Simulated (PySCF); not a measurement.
C₆H₁₀OSi: spin–spin coupling calculation

The run: spin–spin coupling calculation of C₆H₁₀OSi, SMILES CCc1coc([SiH3])c1. Method and program: OPBE/6-31++G** indirect spin-spin coupling, non-relativistic, IEF-PCM benzene (PySCF 2.14.0).

The geometry comes from this level: GFN2-xTB. It belongs to a series of runs on one base structure; here: solvent benzene; OPBE/6-31++G**.

Figures and captions count atoms from 1; the log counts them from 0 in places.

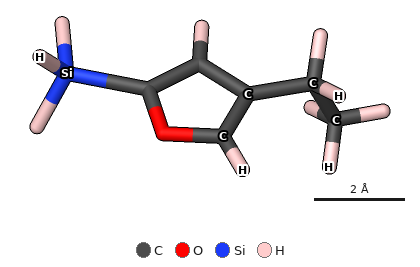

**Figure 1.** The structure as given in the input (stick view, seen at a tilt).

Input file:
```
{"job": {"kind": "j", "xc": "OPBE", "basis": "6-31++G**", "solvent": "benzene"}, "charge": 0, "multiplicity": 1}
C     -2.605864    -0.598179    -0.981379
C     -2.059856    -0.145294     0.373423
C     -0.628769     0.264717     0.264588
C     -0.136305     1.510698     0.002990
O      1.204333     1.500563    -0.044582
C      1.613928     0.227652     0.183636
Si     3.456670    -0.092431     0.217676
C      0.514719    -0.565282     0.375427
H     -2.540743     0.212174    -1.703984
H     -3.646675    -0.900103    -0.889645
H     -2.031095    -1.440741    -1.358717
H     -2.146033    -0.964182     1.090831
H     -2.652472     0.696059     0.739265
H     -0.629253     2.450346    -0.155484
H      3.644595    -1.518586     0.483017
H      4.065935     0.710639     1.280309
H      4.043965     0.276099    -1.071936
H      0.524163    -1.617830     0.576245
```

The first line tells a small driver script what to run in PySCF; the rest is the geometry in Å.

Run on 1 CPU thread, shared host.

Run as:
```bash
OMP_NUM_THREADS=1 python <driver script> task.json out
```

Output:
```
coarse grid: 15432 points
cycle   1  E = -599.2030130825  dE =  9.128e-01  |g| = 5.499e-01  |ddm| = 9.522e+00
cycle   2  E = -599.1087487061  dE =  9.426e-02  |g| = 8.247e-01  |ddm| = 8.235e+00
cycle   3  E = -599.2849314682  dE = -1.762e-01  |g| = 1.074e-01  |ddm| = 6.135e+00
cycle   4  E = -599.2871775739  dE = -2.246e-03  |g| = 4.802e-02  |ddm| = 4.883e-01
cycle   5  E = -599.2877275014  dE = -5.499e-04  |g| = 1.169e-02  |ddm| = 1.719e-01
cycle   6  E = -599.2877423931  dE = -1.489e-05  |g| = 9.494e-03  |ddm| = 4.659e-02
cycle   7  E = -599.2877631252  dE = -2.073e-05  |g| = 1.065e-03  |ddm| = 4.349e-02
cycle   8  E = -599.2877633144  dE = -1.892e-07  |g| = 6.651e-04  |ddm| = 6.562e-03
final grid: 144104 points
cycle   9  E = -599.1735295925  dE = -3.574e-05  |g| = 2.668e-02  |ddm| = 6.294e-01
cycle  10  E = -599.1729047930  dE =  6.248e-04  |g| = 6.111e-02  |ddm| = 2.099e-01
cycle  11  E = -599.1736616946  dE = -7.569e-04  |g| = 7.298e-03  |ddm| = 1.654e-01
cycle  12  E = -599.1736760660  dE = -1.437e-05  |g| = 1.008e-03  |ddm| = 2.502e-02
cycle  13  E = -599.1736762824  dE = -2.165e-07  |g| = 3.961e-04  |ddm| = 4.021e-03
cycle  14  E = -599.1736763247  dE = -4.226e-08  |g| = 1.056e-04  |ddm| = 1.757e-03
cycle  15  E = -599.1736763270  dE = -2.345e-09  |g| = 5.311e-05  |ddm| = 4.368e-04
cycle  16  E = -599.1736763278  dE = -7.644e-10  |g| = 8.076e-06  |ddm| = 1.855e-04
```

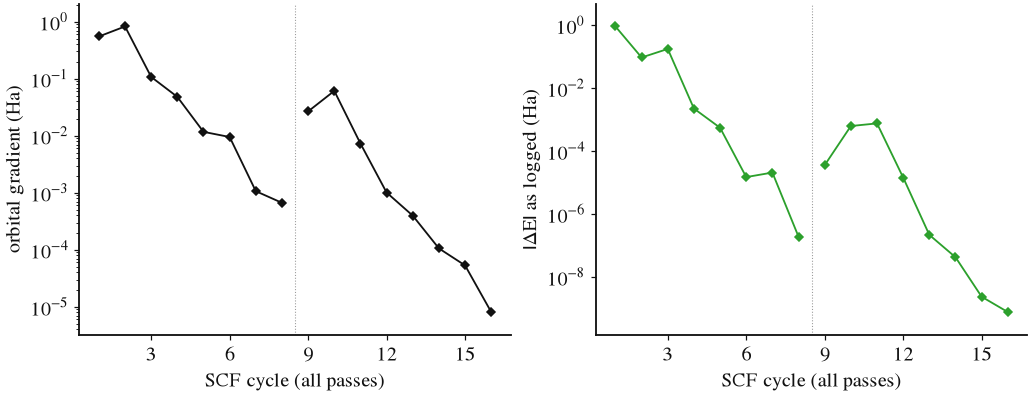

**Figure 2.** Convergence of the self-consistent field: orbital gradient and size of the energy change against the SCF cycle. The dotted line marks the change from a coarse to the final integration grid. The first 8 cycles use a coarse grid, the final grid takes over at cycle 9, and the field converges after 16 cycles in all.

```
converged SCF energy = -599.1736763278

Indirect spin-spin couplings (Hz)
  i      j    bonds     total        FC       PSO       DSO        SD
  0 C    1 C    1     38.962    38.884    -0.109     0.187         -
  0 C    2 C    2     -2.724    -2.600    -0.175     0.051         -
  0 C    3 C    3      2.215     2.198     0.019    -0.003         -
  0 C    4 O    4     -0.186    -0.201    -0.010     0.025         -
  0 C    5 C    4     -0.477    -0.474     0.032    -0.035         -
  0 C    7 C    3      0.816     0.804     0.011    -0.000         -
  0 C    8 H    1    134.096   132.559     0.875     0.663         -
  0 C    9 H    1    128.639   127.047     0.971     0.621         -
  0 C   10 H    1    133.916   132.372     0.880     0.664         -
  0 C   11 H    2     -4.530    -4.573     0.226    -0.183         -
  0 C   12 H    2     -4.336    -4.363     0.210    -0.183         -
  0 C   13 H    4     -1.199    -1.191     0.058    -0.066         -
  0 C   15 H    6     -0.159    -0.094     0.089    -0.155         -
  0 C   17 H    4     -0.309    -0.317     0.036    -0.027         -
  1 C    2 C    1     50.563    51.123    -0.846     0.285         -
  1 C    3 C    2      2.919     3.053    -0.141     0.007         -
  1 C    4 O    3     -0.216    -0.424     0.167     0.041         -
  1 C    5 C    3      2.936     2.953     0.044    -0.061         -
  1 C    7 C    2      0.462     0.625    -0.169     0.007         -
  1 C    8 H    2     -4.104    -4.150     0.185    -0.140         -
  1 C    9 H    2     -3.354    -3.397     0.215    -0.171         -
  1 C   10 H    2     -4.116    -4.161     0.186    -0.140         -
  1 C   11 H    1    143.658   142.058     0.704     0.896         -
  1 C   12 H    1    141.732   140.121     0.716     0.896         -
  1 C   13 H    3      0.719     0.748     0.017    -0.046         -
  1 C   17 H    3      1.356     1.366    -0.006    -0.003         -
  2 C    3 C    1     83.378    88.990    -5.931     0.318         -
  2 C    4 O    2      0.818    -0.315     1.135    -0.002         -
  2 C    5 C    2      1.309     1.350    -0.087     0.046         -
  2 C    6 Si   3     -2.302    -2.222    -0.070     0.045    -0.055
  2 C    7 C    1     69.799    73.439    -3.950     0.310         -
  2 C    8 H    3      1.851     1.779    -0.110     0.182         -
  2 C    9 H    3      8.640     8.768     0.200    -0.327         -
  2 C   10 H    3      1.898     1.828    -0.122     0.192         -
  2 C   11 H    2     -6.868    -6.789    -0.150     0.071         -
  2 C   12 H    2     -6.113    -6.001    -0.170     0.058         -
  2 C   13 H    2      6.702     7.788    -0.714    -0.372         -
  2 C   14 H    4     -0.220    -0.131     0.086    -0.176         -
  2 C   15 H    4     -0.569    -0.439     0.085    -0.215         -
  2 C   16 H    4     -0.515    -0.378     0.088    -0.225         -
  2 C   17 H    2      0.786     1.568    -0.543    -0.239         -
  3 C    4 O    1     16.147    10.804     5.500    -0.157         -
  3 C    5 C    2      1.583     2.238    -0.653    -0.003         -
  3 C    6 Si   3     -3.631    -3.280    -0.248     0.063    -0.166
  3 C    7 C    2      2.535     2.656    -0.150     0.028         -
  3 C    9 H    4      0.360     0.425     0.173    -0.239         -
  3 C   10 H    4     -0.215    -0.220     0.117    -0.112         -
  3 C   11 H    3      5.737     5.827     0.259    -0.350         -
  3 C   12 H    3      3.575     3.670    -0.262     0.166         -
  3 C   13 H    1    194.222   193.352    -0.266     1.136         -
  3 C   14 H    4      0.353     0.530     0.140    -0.318         -
  3 C   15 H    4      0.742     0.860     0.118    -0.237         -
  3 C   16 H    4      0.700     0.823     0.121    -0.244         -
  3 C   17 H    3      4.780     5.116     0.219    -0.555         -
  4 O    5 C    1     22.373    17.198     5.348    -0.174         -
  4 O    6 Si   2     10.526    10.576    -0.096     0.003     0.043
  4 O    7 C    2      1.305    -0.061     1.365     0.001         -
  4 O   12 H    4      0.193     0.033     0.021     0.139         -
  4 O   13 H    2    -15.407   -16.314     0.763     0.144         -
  4 O   14 H    3     -5.762    -5.986     0.016     0.207         -
  4 O   15 H    3      0.254     0.239     0.035    -0.020         -
  4 O   16 H    3      0.316     0.298     0.038    -0.019         -
  4 O   17 H    3     -2.418    -2.870     0.137     0.315         -
  5 C    6 Si   1    -70.214   -70.819     1.559    -0.133    -0.821
  5 C    7 C    1     74.100    79.765    -5.977     0.311         -
  5 C   11 H    4     -0.575    -0.540     0.169    -0.204         -
  5 C   12 H    4     -0.338    -0.213     0.169    -0.294         -
  5 C   13 H    3      5.322     5.753     0.206    -0.638         -
  5 C   14 H    2      2.120     2.284    -0.169     0.005         -
  5 C   15 H    2     -3.717    -3.570    -0.107    -0.040         -
  5 C   16 H    2     -3.526    -3.372    -0.107    -0.046         -
  5 C   17 H    2      7.757     8.901    -0.906    -0.238         -
  6 Si   7 C    2     -5.839    -5.607    -0.137     0.015    -0.111
  6 Si  11 H    5     -0.165    -0.196    -0.066     0.106    -0.008
  6 Si  12 H    5     -0.488    -0.527    -0.098     0.155    -0.018
  6 Si  13 H    4     -0.800    -0.817    -0.202     0.248    -0.029
  6 Si  14 H    1   -168.153  -168.088     0.644    -0.192    -0.517
  6 Si  15 H    1   -168.815  -168.840     0.763    -0.193    -0.545
  6 Si  16 H    1   -169.427  -169.452     0.762    -0.192    -0.544
  6 Si  17 H    3     -0.993    -1.016    -0.020     0.045    -0.001
  7 C   11 H    3      2.968     3.036    -0.218     0.149         -
  7 C   12 H    3      4.194     4.334     0.212    -0.352         -
  7 C   13 H    3      4.018     4.394     0.208    -0.584         -
  7 C   14 H    3     -0.159    -0.086    -0.162     0.088         -
  7 C   15 H    3      2.558     2.715     0.090    -0.247         -
  7 C   16 H    3      2.662     2.827     0.094    -0.259         -
  7 C   17 H    1    167.132   166.041     0.032     1.059         -
  8 H    9 H    2    -16.342   -15.767     2.112    -2.686         -
  8 H   10 H    2    -16.536   -16.017     1.995    -2.513         -
  8 H   11 H    3     11.370    12.255     1.914    -2.800         -
  8 H   12 H    3      3.435     3.504     0.342    -0.411         -
  8 H   13 H    5      0.362     0.134    -0.489     0.718         -
  8 H   14 H    7     -0.167    -0.001     0.262    -0.428         -
  8 H   15 H    7     -0.238     0.024     0.312    -0.574         -
  8 H   17 H    5     -0.181     0.052     0.598    -0.831         -
  9 H   10 H    2    -16.517   -15.946     2.111    -2.683         -
  9 H   11 H    3      2.854     2.957     0.354    -0.458         -
  9 H   12 H    3      2.746     2.858     0.359    -0.470         -
  9 H   13 H    5     -0.461    -0.237     0.562    -0.786         -
  9 H   15 H    7     -0.294    -0.035     0.389    -0.648         -
  9 H   16 H    7     -0.206    -0.005     0.350    -0.552         -
  9 H   17 H    5     -0.218    -0.034     0.527    -0.711         -
 10 H   11 H    3      3.246     3.313     0.356    -0.423         -
 10 H   12 H    3     11.691    12.578     1.911    -2.798         -
 10 H   13 H    5     -0.185     0.094     0.641    -0.920         -
 10 H   15 H    7     -0.252     0.036     0.263    -0.551         -
 10 H   17 H    5      0.419     0.094    -0.616     0.942         -
 11 H   12 H    2    -16.156   -15.768     1.775    -2.163         -
 11 H   13 H    4     -1.186    -0.722     1.038    -1.501         -
 11 H   15 H    6     -0.333    -0.102     0.280    -0.510         -
 11 H   16 H    6     -0.379    -0.061     0.388    -0.706         -
 12 H   14 H    6     -0.265    -0.016     0.446    -0.695         -
 12 H   15 H    6     -0.202     0.027     0.355    -0.583         -
 12 H   16 H    6     -0.393    -0.094     0.445    -0.744         -
 12 H   17 H    4     -0.830    -0.399     1.027    -1.458         -
 13 H   15 H    5     -1.111    -0.810     0.544    -0.845         -
 13 H   16 H    5     -1.091    -0.782     0.549    -0.857         -
 13 H   17 H    4     -0.160     0.656     1.456    -2.272         -
 14 H   15 H    2     -5.908    -4.251     0.504    -2.162         -
 14 H   16 H    2     -5.791    -4.115     0.509    -2.185         -
 14 H   17 H    4      0.836     0.364    -0.491     0.963         -
 15 H   16 H    2     -3.464    -1.900     0.517    -2.082         -
 15 H   17 H    4     -1.344    -0.743     0.398    -0.999         -
 16 H   17 H    4     -1.324    -0.702     0.406    -1.028         -
```

Summary:

```csv
quantity,value
outcome,converged
total energy,−599.173676 hartree
HOMO,−5.41 eV
LUMO,−0.92 eV
dipole moment,1.49 D
wall time,50 s
peak memory,0.81 GiB
```

Remarks:

Settings noted for this run: solvent benzene; OPBE/6-31++G**.

Hardware: one thread of Arm Neoverse N1. The machine was shared with other jobs.
